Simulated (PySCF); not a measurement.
# [RhSe2]+: singlet, from a end-on start

Aim: relax [RhSe2]+ as a singlet from a hand-made end-on geometry, check by its vibrations whether the end is a minimum, and collect its spectrum and constants.

Program: PySCF 2.14.0. Level of theory: PBE, basis Rh def2-SVP with ECP28, Se def2-SVP, scalar-relativistic core potentials, no spin–orbit coupling, density fitting. These are calculated values, not measurements.

## 1. Where the work starts

3 atoms, charge 1, spin multiplicity 1.

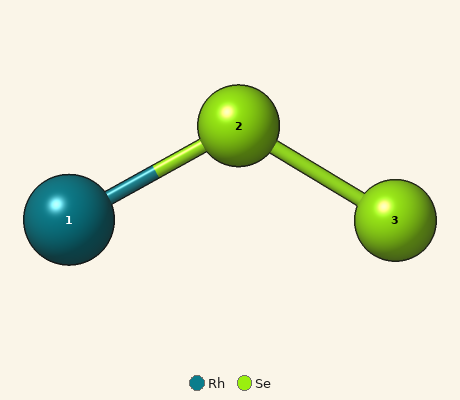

As it starts; rhodium blue, selenium green; atoms are numbered from 1 in the order of the file.

```xyz
3
charge 1 multiplicity 1
Rh    0.0000    0.0000    0.0000
Se    0.0000    0.0000    2.4823
Se    2.0358    0.0000    3.6523
```

## 2. Finding the electronic state

The steps below are one call of a driver around PySCF. For each, scf.py gives the equivalent set-up of the SCF; relaxations use the driver's own optimiser. After this first run the driver tries any further starts and a stability analysis.

scf.py reads:

```python
from pyscf import gto, scf, dft
mol = gto.M(atom='''
Rh     0.000000     0.000000     0.000000
Se     0.000000     0.000000     2.482300
Se     2.035800     0.000000     3.652300''',
    basis={'Rh': 'def2-SVP', 'Se': 'def2-SVP'},
    ecp={'Rh': 'def2-SVP'},
    charge=1, spin=0)
mf = dft.RKS(mol, xc='PBE')
mf.grids.atom_grid = (50, 194)
aux = {'Rh': 'def2-universal-JKFIT', 'Se': 'def2-universal-JKFIT'}
mf = mf.density_fit(auxbasis=aux)
mf.conv_tol = 1e-08
mf.diis_space = 10
mf.max_cycle = 60
mf.init_guess = 'minao'
mf.verbose = 4
mf.kernel()
```

The run is started by

```console
$ OMP_NUM_THREADS=2 python axn.py task.json out
```

Output, shortened:

```text
[... the frontier levels of the middle cycles are left out ...]
init E= -4900.90068561018
  HOMO = -0.515789580654608  LUMO = -0.460554160468909  gap/eV = 1.50303
cycle= 1 E= -4908.79285191975  delta_E= -7.89  |g|=  2.5  |ddm|= 3.81
  HOMO = -0.499028572858642  LUMO = -0.466576971519594  gap/eV = 0.88305
cycle= 2 E= -4866.94523939755  delta_E= 41.8  |g|= 9.56  |ddm|= 9.86
  HOMO = -0.0746061067915291  LUMO = -0.073172766841581  gap/eV = 0.03900
cycle= 3 E= -4890.26887901181  delta_E= -23.3  |g|= 5.25  |ddm|= 11.6
cycle= 4 E= -4910.86721359809  delta_E= -20.6  |g|= 1.65  |ddm|= 14.7
cycle= 5 E= -4908.51898985264  delta_E= 2.35  |g|= 3.22  |ddm|= 4.82
cycle= 6 E= -4911.52772517638  delta_E= -3.01  |g|= 1.22  |ddm|= 3.86
cycle= 7 E= -4910.10709861428  delta_E= 1.42  |g|= 1.97  |ddm|= 3.48
cycle= 8 E= -4911.65684907117  delta_E= -1.55  |g|= 1.14  |ddm|= 3.52
cycle= 9 E= -4910.80892955207  delta_E= 0.848  |g|= 1.58  |ddm|= 3.36
cycle= 10 E= -4911.60009922462  delta_E= -0.791  |g|= 1.18  |ddm|= 1.49
cycle= 11 E= -4910.855941431  delta_E= 0.744  |g|= 1.55  |ddm|= 1.77
cycle= 12 E= -4910.3113706863  delta_E= 0.545  |g|= 1.67  |ddm|= 2.17
cycle= 13 E= -4911.66332766326  delta_E= -1.35  |g|=  1.1  |ddm|= 3.19
cycle= 14 E= -4911.97786995442  delta_E= -0.315  |g|= 0.543  |ddm|= 0.984
[... 17 cycles left out ...]
Extra cycle  E= -4912.06907212918  delta_E= 3.83e-07  |g|= 0.000638  |ddm|= 0.00772
SCF not converged.
init E= -4900.90068561018
[... 20 cycles left out ...]
SCF not converged.
init E= -4912.06662590552
[... 15 cycles left out ...]
cycle= 16 E= -4912.06905952636  delta_E= -1.36e-05  |g|= 0.00656  |ddm|= 0.00281
cycle= 17 E= -4912.0690659143  delta_E= -6.39e-06  |g|= 0.00467  |ddm|= 0.0019
cycle= 18 E= -4912.06906916904  delta_E= -3.25e-06  |g|= 0.00332  |ddm|= 0.00138
cycle= 19 E= -4912.06907078929  delta_E= -1.62e-06  |g|= 0.00238  |ddm|= 0.000989
cycle= 20 E= -4912.06907161683  delta_E= -8.28e-07  |g|= 0.00171  |ddm|= 0.000725
cycle= 21 E= -4912.06907204508  delta_E= -4.28e-07  |g|= 0.00123  |ddm|= 0.000541
cycle= 22 E= -4912.06907226977  delta_E= -2.25e-07  |g|= 0.000881  |ddm|= 0.000407
cycle= 23 E= -4912.06907238139  delta_E= -1.12e-07  |g|= 0.000644  |ddm|= 0.000306
cycle= 24 E= -4912.06907244028  delta_E= -5.89e-08  |g|= 0.000476  |ddm|= 0.00022
cycle= 25 E= -4912.06907247303  delta_E= -3.28e-08  |g|= 0.00035  |ddm|= 0.000176
cycle= 26 E= -4912.06907249151  delta_E= -1.85e-08  |g|= 0.000253  |ddm|= 0.000137
cycle= 27 E= -4912.06907250162  delta_E= -1.01e-08  |g|= 0.000179  |ddm|= 0.000115
cycle= 28 E= -4912.06907250736  delta_E= -5.74e-09  |g|= 0.000127  |ddm|= 0.000133
cycle= 29 E= -4912.06907251069  delta_E= -3.33e-09  |g|= 9.14e-05  |ddm|= 0.000124
  HOMO = -0.384450166098252  LUMO = -0.382649394886553  gap/eV = 0.04900
Extra cycle  E= -4912.0690703814  delta_E= 2.13e-06  |g|= 0.0026  |ddm|= 0.00748
SCF not converged.
macro= 0  E= -4912.06907251576  delta_E= -2.13437e-06  |g|= 0.000257741  2 KF 8 JK
macro= 1  E= -4912.06907251575  delta_E= 1.00044e-11  |g|= 7.74832e-06  1 KF 2 JK
macro X = 2  E=-4912.06907251575  |g|= 7.74832e-06  total 4 KF 13 JK
converged SCF energy = -4912.06907251575
```

This step, with its further starts and checks, took 36 s on 2 threads of Arm Neoverse V2, shared host.

The starts that the driver tried:

```tsv
start	energy (Eh)
the minimal-basis guess	-4912.069073
a thermally smeared density	-4912.069073
```

Where DIIS stalls, the driver goes on with a level shift of 0.3 Eh and then with a second-order solver.

The test of internal stability and the other starts found no lower closed-shell solution.

## 3. End-on start, singlet: relaxation

The program finds Cs symmetry in the start, which this walk keeps.

scf.py: that of step 2 with these lines changed.

```diff
@@ -3,3 +3,3 @@
-Rh     0.000000     0.000000     0.000000
-Se     0.000000     0.000000     2.482300
-Se     2.035800     0.000000     3.652300''',
+Rh    -0.619224     0.000000    -1.865946
+Se    -0.619224     0.000000     0.616354
+Se     1.416576     0.000000     1.786354''',
@@ -16 +15,0 @@
-mf.init_guess = 'minao'
```

The optimiser's trace:

```tsv
step	energy (Eh)	change (kJ/mol)	largest symmetric gradient (Eh/bohr)
0	-4912.069072	0.00	0.04975
1	-4912.087663	-48.81	0.03724
2	-4912.092731	-62.11	0.02486
3	-4912.095413	-69.16	0.00853
4	-4912.096092	-70.94	0.00359
5	-4912.098456	-77.15	0.00589
6	-4912.102279	-87.18	0.01529
7	-4912.111558	-111.54	0.02805
8	-4912.121857	-138.59	0.03064
9	-4912.124153	-144.61	0.01389
10	-4912.124946	-146.70	0.00824
11	-4912.125065	-147.01	0.00988
12	-4912.125393	-147.87	0.00539
13	-4912.125479	-148.09	0.00046
14	-4912.125480	-148.10	0.00005
```

The walk took 80 s.

Positions (Å) and forces (eV/Å) along the way:

```
step 0
Rh  -0.619   0.000  -1.866   0.167   0.000   2.561
Se  -0.619   0.000   0.616   1.869   0.000  -1.170
Se   1.417   0.000   1.786  -2.036   0.000  -1.391
step 1
Rh  -0.597   0.000  -1.767   0.189   0.000   1.917
Se  -0.569   0.000   0.586   0.478   0.000  -1.307
Se   1.344   0.000   1.717  -0.667   0.000  -0.609
step 7
Rh  -0.109   0.000  -1.322   0.331   0.000   1.260
Se  -0.992   0.000   0.752   1.103   0.000  -0.222
Se   1.279   0.000   1.107  -1.435   0.000  -1.038
step 14
Rh   0.078   0.000  -1.188   0.001   0.000  -0.003
Se  -1.066   0.000   0.848  -0.003   0.000   0.000
Se   1.166   0.000   0.877   0.002   0.000   0.002
```

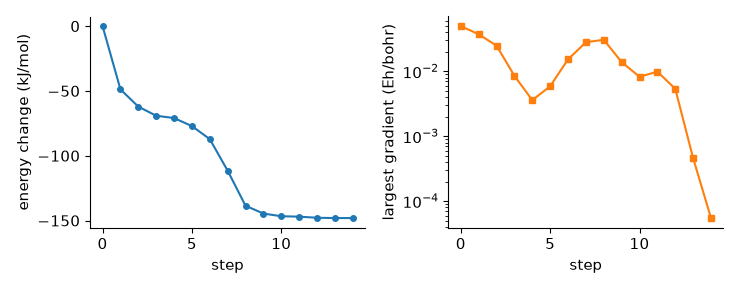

Energy and largest gradient along the walk.

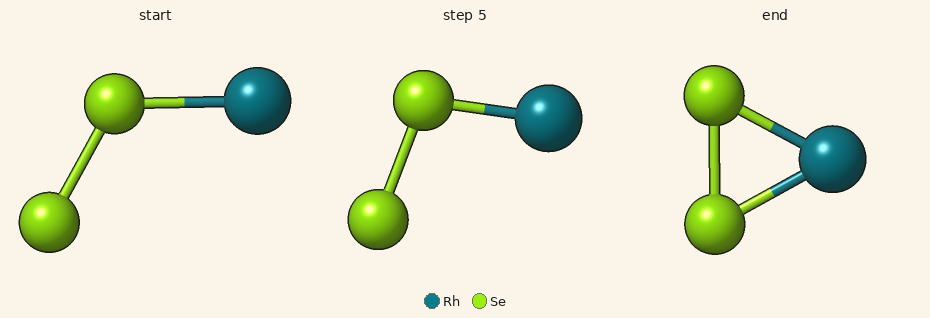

The geometry along the walk, at one scale.

It settles in C2v symmetry, 148.1 kJ/mol below the start, after 14 steps: Rh–Se 2.335 Å (×2), Se–Se 2.232 Å; Rh–Se–Se 61.4° (×2), Se–Rh–Se 57.1°.

## 4. Hessian and properties

The point is checked on the finer grid, and tightened if its gradient asks for it. The Hessian and the dipole derivatives come from central differences of analytic gradients, with steps of 0.02 bohr.

scf.py: that of step 3 with these lines changed.

```diff
@@ -3,3 +3,3 @@
-Rh    -0.619224     0.000000    -1.865946
-Se    -0.619224     0.000000     0.616354
-Se     1.416576     0.000000     1.786354''',
+Rh     0.016520     0.000000    -1.247420
+Se    -1.126369     0.000000     0.788323
+Se     1.105098     0.000000     0.817875''',
@@ -10 +10 @@
-mf.grids.atom_grid = (50, 194)
+mf.grids.atom_grid = (75, 302)
@@ -13 +13 @@
-mf.conv_tol = 1e-08
+mf.conv_tol = 1e-10
```

This SCF starts from the last density.

SCF at the final geometry:

```text
init E= -4912.12556190184
  HOMO = -0.398613028918679  LUMO = -0.389875046200315  gap/eV = 0.23777
cycle= 1 E= -4912.12556190147  delta_E= 3.69e-10  |g|= 2.43e-05  |ddm|= 0.00024
  HOMO = -0.398613184313257  LUMO = -0.389875107220314  gap/eV = 0.23778
cycle= 2 E= -4912.12556189755  delta_E= 3.92e-09  |g|= 8.08e-05  |ddm|= 0.000723
  HOMO = -0.39861282758627  LUMO = -0.389875005107816  gap/eV = 0.23777
cycle= 3 E= -4912.12556190055  delta_E= -3e-09  |g|= 5.35e-05  |ddm|= 0.000561
  HOMO = -0.398613102235769  LUMO = -0.38987507993378  gap/eV = 0.23777
cycle= 4 E= -4912.12556190189  delta_E= -1.34e-09  |g|= 1.75e-06  |ddm|= 0.000179
  HOMO = -0.398613046374907  LUMO = -0.389875063920954  gap/eV = 0.23777
cycle= 5 E= -4912.12556190189  delta_E= 1.82e-12  |g|= 2.41e-07  |ddm|= 2.09e-06
  HOMO = -0.39861312330096  LUMO = -0.389875079974331  gap/eV = 0.23777
Extra cycle  E= -4912.1255619019  delta_E= -1.27e-11  |g|= 2.74e-06  |ddm|= 3.54e-06
converged SCF energy = -4912.1255619019
```

The whole step took 27 s.

Geometry: C2v; Rh–Se 2.335 Å (×2), Se–Se 2.232 Å; Rh–Se–Se 61.4° (×2), Se–Rh–Se 57.1°.

Modes, for the most abundant isotopes:

```tsv
symmetry	ω (cm⁻¹)	IR (km/mol)	μ (u)
b2	146	0.4	84.88
a1	269	0.2	90.00
a1	371	0.4	81.87
```

No imaginary mode, so this is a minimum.

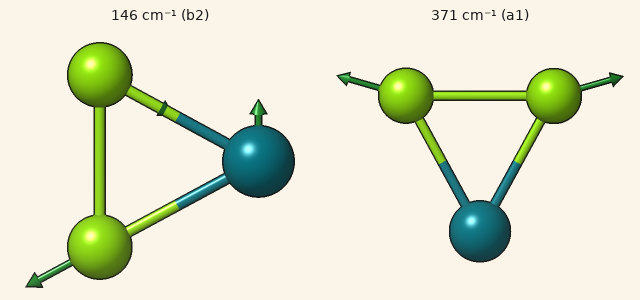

How the atoms move in 2 of the modes.

Properties at this point:

```yaml
Dipole_moment_about_the_centre_of_mass: 0.79 D
Highest_occupied_level: -10.85 eV
Lowest_empty_level: -10.61 eV
Rotational_constants: 0.08471, 0.06403, 0.03647 cm⁻¹
Zero-point_energy: 4.7 kJ/mol
Principal_polarisabilities: 42.8, 68.3, 71.3 bohr³
Principal_traceless_quadrupole_moments_about_the_centre_of_mass: -11.38, 3.67, 7.70 D Å
Entropy_at_298.15_K_and_1_bar: 314.4 J/(mol K)
Heat_capacity_Cp_at_298.15_K: 54.9 J/(mol K)
Enthalpy_at_298.15_K_above_0_K: 13.72 kJ/mol
Rotational_symmetry_number: 2
```

Populations by atom (charges in e):

```tsv
atom	Mulliken	Löwdin	polar tensor	Mayer order to Rh1
Rh1	0.28	-0.25	0.46	–
Se2,3	0.36	0.63	0.27	1.44
```

Outer orbital energies (eV). occupied: -15.51, -14.87, -14.36, -13.84, -12.19, -11.70, -10.89, -10.85; empty: -10.61, -9.94, -7.68, -7.52.

Mulliken populations on Rh1 (outside its core potential): s 2.39, p 6.14, d 8.19, f 0.00.

## 5. Would spin polarisation lower it?

At the lowest minimum the closed shell is tested against spin polarisation, on the (50, 194) grid. It is unstable: an open-shell solution lies lower. That solution was not followed to a minimum here.

## 6. Results

```
                            quantity                                                                   value
                             minimum         singlet, C2v (closed shell, unstable towards spin polarisation)
                            geometry  Rh–Se 2.335 Å (×2), Se–Se 2.232 Å; Rh–Se–Se 61.4° (×2), Se–Rh–Se 57.1°
                  wavenumbers (cm⁻¹)                                            146 (b2), 269 (a1), 371 (a1)
      dipole moment (centre of mass)                                                                  0.79 D
highest occupied, lowest empty level                                                       -10.85, -10.61 eV
          polar-tensor charge of Rh1                                                                 +0.46 e
                   zero-point energy                                                              4.7 kJ/mol
```

The end-on start (Cs) ends in a minimum of C2v symmetry. Other starts or spin states, not run here, may lie lower. A stability analysis at the minimum finds the closed shell unstable towards spin polarisation: an open-shell solution lies lower, and these values are not those of the lowest state.

The search up to here took 2.4 min on 2 threads of Arm Neoverse V2, shared host.
